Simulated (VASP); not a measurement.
## CdSe: excitons from the Bethe-Salpeter equation

Wanted: the lowest vertical excitons of CdSe and its absorption. The cell is of the zinc-blende type, one of the forms listed for this formula. The start joins lattice constants measured in a paper with the fractional positions of a database entry.

Method: PBE; plane waves and PAW (Cd, Se), in the first sound run; inputs show where later runs differ, in VASP 6.6.1.

## (1) The structure

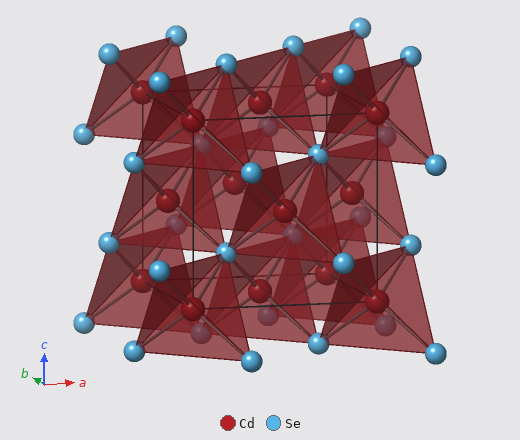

The starting structure, seen slightly off an axis (cadmium red, selenium blue). This picture shows the conventional cell, with its axes. Some periodic images of atoms are drawn too.

## (2) Relaxation

The atoms are relaxed first inside the given cell, which is kept (ISIF = 2), since band edges depend on the positions.

INCAR reads:

```
SYSTEM = CdSe
PREC = Accurate
ENCUT = 400
EDIFF = 1E-06
NELM = 100
ISMEAR = 0
SIGMA = 0.05
LREAL = .FALSE.
ALGO = Normal
GGA = PE
NBANDS = 15
LWAVE = .FALSE.
LCHARG = .FALSE.
KPAR = 8
IBRION = 2
NSW = 60
ISIF = 2
EDIFFG = -0.01
```

POSCAR reads:

```
CdSe
1.0
    0.0000000000      3.0250000000      3.0250000000
    3.0250000000      0.0000000000      3.0250000000
    3.0250000000      3.0250000000      0.0000000000
Cd Se
1 1
Direct
    0.0000000000      0.0000000000      0.0000000000
    0.7500000000      0.7500000000      0.7500000000
```

KPOINTS reads:

```
Automatic mesh
0
Gamma
6 6 6
0 0 0
```

The projector-augmented-wave data sets are Cd and Se (PBE family, release 64).

Run with:

```bash
$ mpirun -np 8 vasp_std
```

The log of the run:

```text
[banner, memory and clock lines left out]
running    8 mpi-ranks, on    1 nodes
 distrk:  each k-point on    1 cores,    8 groups
 distr:  one band on    1 cores,    1 groups

 POSCAR found type information on POSCAR CdSe
 POSCAR found :  2 types and       2 ions
|                                                                             |
|           W    W    AA    RRRRR   N    N  II  N    N   GGGG   !!!           |
|           W    W   A  A   R    R  NN   N  II  NN   N  G    G  !!!           |
|           W    W  A    A  R    R  N N  N  II  N N  N  G       !!!           |
|           W WW W  AAAAAA  RRRRR   N  N N  II  N  N N  G  GGG   !            |
|           WW  WW  A    A  R   R   N   NN  II  N   NN  G    G                |
|           W    W  A    A  R    R  N    N  II  N    N   GGGG   !!!           |
|                                                                             |
|     For optimal performance we recommend to set                             |
|       NCORE = 2 up to number-of-cores-per-socket                            |
|     NCORE specifies how many cores store one orbital (NPAR=cpu/NCORE).      |
|     This setting can greatly improve the performance of VASP for DFT.       |
|     The default, NCORE=1 might be grossly inefficient on modern             |
|     multi-core architectures or massively parallel machines. Do your        |
|     Unfortunately you need to use the default for GW and RPA                |
|     calculations (for HF NCORE is supported but not extensively tested      |
|     yet).                                                                   |
|                                                                             |

 LDA part: xc-table for (Slater+PW92), standard interpolation
 POSCAR, INCAR and KPOINTS ok, starting setup
 FFT: planning ... GRIDC
 FFT: planning ... GRID_SOFT
 FFT: planning ... GRID
 WAVECAR not read
 entering main loop
       N       E                     dE             d eps       ncg     rms          rms(c)
DAV:   1     0.921162579320E+02    0.92116E+02   -0.78215E+03   496   0.881E+02
DAV:   2    -0.258328665565E+01   -0.94700E+02   -0.90880E+02   592   0.240E+02
DAV:   3    -0.580267834844E+01   -0.32194E+01   -0.32156E+01   557   0.472E+01
DAV:   4    -0.581537930158E+01   -0.12701E-01   -0.12701E-01   606   0.286E+00
DAV:   5    -0.581546320899E+01   -0.83907E-04   -0.83907E-04   592   0.202E-01    0.650E+00
DAV:   6    -0.546063134777E+01    0.35483E+00   -0.55292E-01   655   0.947E+00    0.509E+00
DAV:   7    -0.543756663373E+01    0.23065E-01   -0.15831E-01   515   0.277E+00    0.215E+00
DAV:   8    -0.543839778353E+01   -0.83115E-03   -0.14895E-02   522   0.160E+00    0.258E-01
DAV:   9    -0.543853877865E+01   -0.14100E-03   -0.16369E-03   564   0.564E-01    0.483E-02
DAV:  10    -0.543860799917E+01   -0.69221E-04   -0.18747E-04   543   0.183E-01    0.433E-02
DAV:  11    -0.543865267870E+01   -0.44680E-04   -0.76824E-05   501   0.580E-02    0.142E-02
DAV:  12    -0.543865251790E+01    0.16081E-06   -0.35377E-06   641   0.263E-02
   1 F= -.54386525E+01 E0= -.54386525E+01  d E =-.543865E+01
 curvature:   0.00 expect dE= 0.000E+00 dE for cont linesearch  0.000E+00
 trial: gam= 0.00000 g(F)=  0.147E-45 g(S)=  0.000E+00 ort = 0.000E+00 (trialstep = 0.100E+01)
 search vector abs. value=  0.100E-09
 reached required accuracy - stopping structural energy minimisation
```

Elapsed: 1.6 s, on 8 MPI ranks of AMD EPYC 9R45, shared host; peak memory 1.1 GiB; 8.6 s of CPU time.

The logs omit lines about the potential files and the build; timing stands in the text.

From OUTCAR (step 2):

```text
ion  position               nearest neighbor table
   1  0.000  0.000  0.000-   2 2.62   2 2.62   2 2.62   2 2.62
   2  0.750  0.750  0.750-   1 2.62   1 2.62   1 2.62   1 2.62

  LATTYP: Found a face centered cubic cell.
 ALAT       =     6.0500000000

 Subroutine GETGRP returns: Found 24 space group operations
 (whereof 24 operations were pure point group operations)

The static configuration has the point symmetry T_d .

 Found     16 irreducible k-points:

   k-points           NKPTS =     16   k-points in BZ     NKDIM =     16   number of bands    NBANDS=     15

   dimension x,y,z NGX =    28 NGY =   28 NGZ =   28
   dimension x,y,z NGXF=    56 NGYF=   56 NGZF=   56

   ENCUT  =  400.0 eV  29.40 Ry    5.42 a.u.   6.98  6.98  6.98*2*pi/ulx,y,z

   NELECT =      18.0000    total number of electrons

 k-points in reciprocal lattice and weights: Automatic mesh
   0.00000000  0.00000000  0.00000000       0.005
   0.16666667  0.00000000  0.00000000       0.037
   0.33333333  0.00000000  0.00000000       0.037
   0.50000000  0.00000000  0.00000000       0.019
   0.16666667  0.16666667  0.00000000       0.028
   0.33333333  0.16666667  0.00000000       0.111
   0.50000000  0.16666667  0.00000000       0.111
  -0.33333333  0.16666667  0.00000000       0.111
  -0.16666667  0.16666667  0.00000000       0.056
[...]
-0.33333333  0.33333333  0.16666667       0.111
  -0.33333333  0.50000000  0.16666667       0.056

 average (electrostatic) potential at core
       1 -39.8840       2 -56.3508

 E-fermi :   1.2859

 k-point     1 :       0.0000    0.0000    0.0000
  band No.  band energies     occupation
    ...
      5      -6.5256      2.00000
      6      -6.5256      2.00000
      7       1.0756      2.00000
      8       1.0756      2.00000
      9       1.0756      2.00000
     10       1.7138      0.00000
     11       7.0064      0.00000
     12       7.0064      0.00000
     13       7.0064      0.00000
     14      10.9234      0.00000
    ...

 k-point     2 :       0.1667    0.0000    0.0000
  band No.  band energies     occupation
    ...
      5      -6.5269      2.00000
      6      -6.5269      2.00000
      7      -0.6513      2.00000
      8       0.8585      2.00000
      9       0.8585      2.00000
     10       3.0237      0.00000
     11       6.7897      0.00000
     12       7.3373      0.00000
     13       7.3373      0.00000
     14      11.2237      0.00000
    ...

 k-point     3 :       0.3333    0.0000    0.0000
  band No.  band energies     occupation
    ...
      5      -6.5157      2.00000
      6      -6.5156      2.00000
      7      -2.5113      2.00000
      8       0.4759      2.00000
      9       0.4759      2.00000
     10       3.5069      0.00000
     11       7.5837      0.00000
     12       7.5837      0.00000
     13       7.6921      0.00000
     14      10.9569      0.00000
    ...

  Total        1.3036771      1.3036771      1.3036771     -0.0000000     -0.0000000      0.0000000
  in kB       37.7289290     37.7289290     37.7289290     -0.0000000     -0.0000000      0.0000000
  external PRESSURE =      37.7289290 kB  Pullay stress =       0.0000000 kB

  energy-cutoff  :      400.00
  volume of cell :       55.36
      direct lattice vectors                 reciprocal lattice vectors
     0.000000000  3.025000000  3.025000000    -0.165289256  0.165289256  0.165289256
     3.025000000  0.000000000  3.025000000     0.165289256 -0.165289256  0.165289256
     3.025000000  3.025000000  0.000000000     0.165289256  0.165289256 -0.165289256

 POSITION                                       TOTAL-FORCE (eV/Angst)
 -----------------------------------------------------------------------------------
      0.00000      0.00000      0.00000         0.000000      0.000000      0.000000
      4.53750      4.53750      4.53750        -0.000000     -0.000000     -0.000000
 -----------------------------------------------------------------------------------
    total drift:                                0.000001      0.000001      0.000001

  FREE ENERGIE OF THE ION-ELECTRON SYSTEM (eV)
  ---------------------------------------------------
  free  energy   TOTEN  =        -5.4386525179 eV

  energy  without entropy=       -5.4386525179  energy(sigma->0) =       -5.43865252

 reached required accuracy - stopping structural energy minimisation

[... 3 further parts left out ...]
```

The run keeps the 24 symmetry operations of its start, so it cannot find a distortion of lower symmetry.

The forces vanish from the start, and no atom moves.

This step gave:

| Property | Result |
| --- | --- |
| free energy (TOTEN) | -5.439 eV |
| Fermi energy | 1.286 eV |
| pressure | 3.773 GPa |

The forces stay under 1e-4 eV/Å.

## (3) Ground state

This step: PBE; plane waves and PAW (Cd_GW, Se_GW) (VASP 6.6.1).

The orbitals come from a self-consistent PBE run with a tight EDIFF and a narrow smearing. KPOINTS_OPT adds the bands along a path, which shows whether the mesh holds the band edges.

INCAR reads:

```
SYSTEM = CdSe
PREC = Accurate
ENCUT = 300
EDIFF = 1E-08
NELM = 100
ISMEAR = 0
SIGMA = 0.01
LREAL = .FALSE.
ALGO = Normal
GGA = PE
NBANDS = 15
LORBIT = 11
LWAVE = .TRUE.
LCHARG = .FALSE.
KPAR = 8
```

POSCAR is that of step 2.

KPOINTS is that of step 2.

KPOINTS_OPT reads:

```
Line mode
12
Line-mode
Reciprocal
  0.00000000   0.00000000   0.00000000 GAMMA
  0.50000000   0.00000000   0.50000000 X

  0.50000000   0.00000000   0.50000000 X
  0.50000000   0.25000000   0.75000000 W

  0.50000000   0.25000000   0.75000000 W
  0.37500000   0.37500000   0.75000000 K

  0.37500000   0.37500000   0.75000000 K
  0.00000000   0.00000000   0.00000000 GAMMA

  0.00000000   0.00000000   0.00000000 GAMMA
  0.50000000   0.50000000   0.50000000 L

  0.50000000   0.50000000   0.50000000 L
  0.62500000   0.25000000   0.62500000 U

  0.62500000   0.25000000   0.62500000 U
  0.50000000   0.25000000   0.75000000 W

  0.50000000   0.25000000   0.75000000 W
  0.50000000   0.50000000   0.50000000 L

  0.50000000   0.50000000   0.50000000 L
  0.37500000   0.37500000   0.75000000 K

  0.62500000   0.25000000   0.62500000 U
  0.50000000   0.00000000   0.50000000 X
```

Potentials, in the order of the species: Cd_GW and Se_GW (PBE family, release 64).

Run with:

```bash
$ mpirun -np 8 vasp_std
```

The log of the run:

```text
[banner, memory and clock lines left out]
running    8 mpi-ranks, on    1 nodes
 distrk:  each k-point on    1 cores,    8 groups
 distr:  one band on    1 cores,    1 groups

 POSCAR found type information on POSCAR CdSe
 POSCAR found :  2 types and       2 ions
 [... a notice as in an earlier step ...]

 LDA part: xc-table for (Slater+PW92), standard interpolation
 POSCAR, INCAR and KPOINTS ok, starting setup
 FFT: planning ... GRIDC
 FFT: planning ... GRID_SOFT
 FFT: planning ... GRID
 WAVECAR not read
 entering main loop
       N       E                     dE             d eps       ncg     rms          rms(c)
DAV:   1     0.634630622740E+02    0.63463E+02   -0.70717E+03   568   0.731E+02
DAV:   2    -0.260947230260E+01   -0.66073E+02   -0.63808E+02   705   0.217E+02
DAV:   3    -0.581919375878E+01   -0.32097E+01   -0.32022E+01   648   0.472E+01
DAV:   4    -0.586329397375E+01   -0.44100E-01   -0.44092E-01   706   0.494E+00
DAV:   5    -0.586528241426E+01   -0.19884E-02   -0.19884E-02   655   0.995E-01    0.629E+00
DAV:   6    -0.550497467128E+01    0.36031E+00   -0.49880E-01   620   0.894E+00    0.487E+00
DAV:   7    -0.547956256367E+01    0.25412E-01   -0.22550E-01   573   0.311E+00    0.179E+00
DAV:   8    -0.547912409539E+01    0.43847E-03   -0.23432E-02   643   0.179E+00    0.294E-01
DAV:   9    -0.547903180655E+01    0.92289E-04   -0.34252E-03   564   0.805E-01    0.695E-02
DAV:  10    -0.547896401767E+01    0.67789E-04   -0.34869E-04   672   0.254E-01    0.411E-02
DAV:  11    -0.547900785754E+01   -0.43840E-04   -0.13646E-04   603   0.104E-01    0.137E-02
DAV:  12    -0.547900608962E+01    0.17679E-05   -0.15190E-05   655   0.451E-02    0.342E-03
DAV:  13    -0.547900665822E+01   -0.56861E-06   -0.37309E-06   578   0.155E-02    0.440E-03
DAV:  14    -0.547900658204E+01    0.76183E-07   -0.48060E-07   684   0.488E-03    0.509E-04
DAV:  15    -0.547900664656E+01   -0.64525E-07   -0.42889E-08   640   0.154E-03    0.277E-04
DAV:  16    -0.547900666872E+01   -0.22153E-07   -0.50176E-09   520   0.968E-04    0.169E-04
DAV:  17    -0.547900666671E+01    0.20086E-08   -0.90252E-10   366   0.330E-04
   1 F= -.54790067E+01 E0= -.54790067E+01  d E =-.699464E-48
 Start KPOINTS_OPT (optional k-point list driver)
k-point batch [1-16\120]
       N       E                     dE             ncg
DAV:   1     0.577801603290E+02   -0.47342E+04      544
DAV:   2    -0.108605534669E+04   -0.11438E+04      676
DAV:   3    -0.114098825151E+04   -0.54933E+02      677
DAV:   4    -0.114182629137E+04   -0.83804E+00      670
DAV:   5    -0.114184922732E+04   -0.22936E-01      670
DAV:   6    -0.114184947473E+04   -0.24741E-03      677
DAV:   7    -0.114184947950E+04   -0.47709E-05      675
DAV:   8    -0.114184947957E+04   -0.72344E-07      670
DAV:   9    -0.114184947958E+04   -0.73783E-09      457
[...]
k-point batch [113-120\120]
       N       E                     dE             ncg
DAV:   1     0.358844929841E+04   -0.39223E+04      296
DAV:   2     0.309640427511E+04   -0.49205E+03      345
DAV:   3     0.307491137534E+04   -0.21493E+02      359
DAV:   4     0.307462645739E+04   -0.28492E+00      339
DAV:   5     0.307461881198E+04   -0.76454E-02      373
DAV:   6     0.307461874177E+04   -0.70209E-04      346
DAV:   7     0.307461874022E+04   -0.15541E-05      373
DAV:   8     0.307461874021E+04   -0.89440E-08      324
 writing wavefunctions
```

The job ended after 3.2 s (8 MPI ranks; peak memory 1 GiB; 21 s of CPU time).

OUTCAR, selected parts (step 3):

```text
The static configuration has the point symmetry T_d .

 Found     16 irreducible k-points:

   dimension x,y,z NGX =    24 NGY =   24 NGZ =   24
   dimension x,y,z NGXF=    48 NGYF=   48 NGZF=   48

   ENCUT  =  300.0 eV  22.05 Ry    4.70 a.u.   6.04  6.04  6.04*2*pi/ulx,y,z

   NELECT =      18.0000    total number of electrons

 E-fermi :   2.3662

 k-point     1 :       0.0000    0.0000    0.0000
  band No.  band energies     occupation
    ...
      5      -5.3169      2.00000
      6      -5.3169      2.00000
      7       2.2654      2.00000
      8       2.2654      2.00000
      9       2.2654      2.00000
     10       2.8896      0.00000
     11       8.1951      0.00000
     12       8.1951      0.00000
     13       8.1951      0.00000
     14      12.1034      0.00000
    ...

 k-point     2 :       0.1667    0.0000    0.0000
  band No.  band energies     occupation
    ...
      5      -5.3178      2.00000
      6      -5.3178      2.00000
      7       0.5403      2.00000
      8       2.0486      2.00000
      9       2.0486      2.00000
     10       4.1994      0.00000
     11       7.9679      0.00000
     12       8.5247      0.00000
     13       8.5247      0.00000
     14      12.4090      0.00000
    ...

  Total        1.2742508      1.2742508      1.2742508     -0.0000000     -0.0000000      0.0000000
  in kB       36.8773216     36.8773216     36.8773216     -0.0000000     -0.0000000      0.0000000
  external PRESSURE =      36.8773216 kB  Pullay stress =       0.0000000 kB

  energy-cutoff  :      300.00
  volume of cell :       55.36
      direct lattice vectors                 reciprocal lattice vectors
     0.000000000  3.025000000  3.025000000    -0.165289256  0.165289256  0.165289256
     3.025000000  0.000000000  3.025000000     0.165289256 -0.165289256  0.165289256
     3.025000000  3.025000000  0.000000000     0.165289256  0.165289256 -0.165289256

 POSITION                                       TOTAL-FORCE (eV/Angst)
 -----------------------------------------------------------------------------------
      0.00000      0.00000      0.00000        -0.000000     -0.000000     -0.000000
      4.53750      4.53750      4.53750         0.000000      0.000000      0.000000
 -----------------------------------------------------------------------------------
    total drift:                               -0.000001     -0.000001     -0.000001

  FREE ENERGIE OF THE ION-ELECTRON SYSTEM (eV)
  ---------------------------------------------------
  free  energy   TOTEN  =        -5.4790066667 eV

  energy  without entropy=       -5.4790066667  energy(sigma->0) =       -5.47900667

 total charge
# of ion       s       p       d       f       tot
--------------------------------------------------
    1        0.521   0.420   9.691   0.019  10.651
    2        1.430   2.365   0.024   0.000   3.818
--------------------------------------------------
tot          1.951   2.785   9.714   0.019  14.469

[... 5 parts as in an earlier step ...]

[... 5 further parts left out ...]
```

Numbers from this step:

```
free energy (TOTEN)               : -5.479 eV
Fermi energy                      : 2.366 eV
pressure                          : 3.688 GPa
least gap on mesh and path        : 0.6242 eV
least direct gap on mesh and path : 0.6242 eV
```

The highest empty bands on the path are converged less tightly, to about 0.1 eV. Electronic bands along the path, in eV, zero at the valence-band top; v1 is the highest filled band, c1 the lowest empty one:

| point | v4 | v3 | v2 | v1 | c1 | c2 | c3 | c4 |
| --- | --- | --- | --- | --- | --- | --- | --- | --- |
| Γ | -7.58 | 0.00 | 0.00 | 0.00 | 0.62 | 5.93 | 5.93 | 5.93 |
| X | -7.21 | -4.16 | -1.91 | -1.91 | 3.11 | 3.77 | 9.16 | 10.30 |
| W | -7.07 | -4.06 | -2.29 | -2.28 | 5.09 | 5.21 | 6.49 | 7.60 |
| K | -7.12 | -4.10 | -2.59 | -1.56 | 3.71 | 5.18 | 8.29 | 8.62 |
| Γ | -7.58 | 0.00 | 0.00 | 0.00 | 0.62 | 5.93 | 5.93 | 5.93 |
| L | -7.28 | -4.48 | -0.77 | -0.77 | 2.40 | 6.45 | 6.45 | 7.44 |
| U | -7.12 | -4.10 | -2.59 | -1.56 | 3.71 | 5.18 | 8.29 | 8.62 |
| W | -7.07 | -4.06 | -2.29 | -2.28 | 5.09 | 5.21 | 6.49 | 7.60 |
| L | -7.28 | -4.48 | -0.77 | -0.77 | 2.40 | 6.45 | 6.45 | 7.44 |
| K | -7.12 | -4.10 | -2.59 | -1.56 | 3.71 | 5.18 | 8.29 | 8.62 |
| jump to U | -7.12 | -4.10 | -2.59 | -1.56 | 3.71 | 5.18 | 8.29 | 8.62 |
| X | -7.21 | -4.16 | -1.91 | -1.91 | 3.11 | 3.77 | 9.16 | 10.30 |

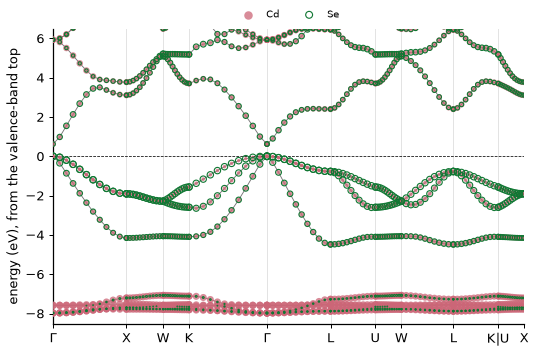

Electronic bands along the path; dots are coloured as in the legend, and their area grows with the weight.

The cell has a gap of 0.624 eV on mesh and path and a pressure of +3.7 GPa, which holds the misfit of the given cell and coordinates with this functional, and any error of cutoff, mesh and data sets. Spin-orbit coupling is left out, which can shift or reorder these edges.

(Continued in part 2 of 3.)

[Lines on the potential files, build, host, timing and source positions are cut from VASP's logs without a mark.]

[Logs are printed without paths, hosts, clocks, repeated set-up lines and the standing remarks that a program may print on its own settings, such as how far it seeks lower states.]

[Hosts, paths, dates, database ids (printed as entryN), source tags and the programs' standing remarks are cut or masked in the printed files.]

[Pressures printed for these runs are not shown converged in the cutoff: they can be off by several GPa and have the wrong sign.]

[In band tables of VASP the shares of atoms and orbitals are scaled to a sum of 1 inside the atoms' spheres.]
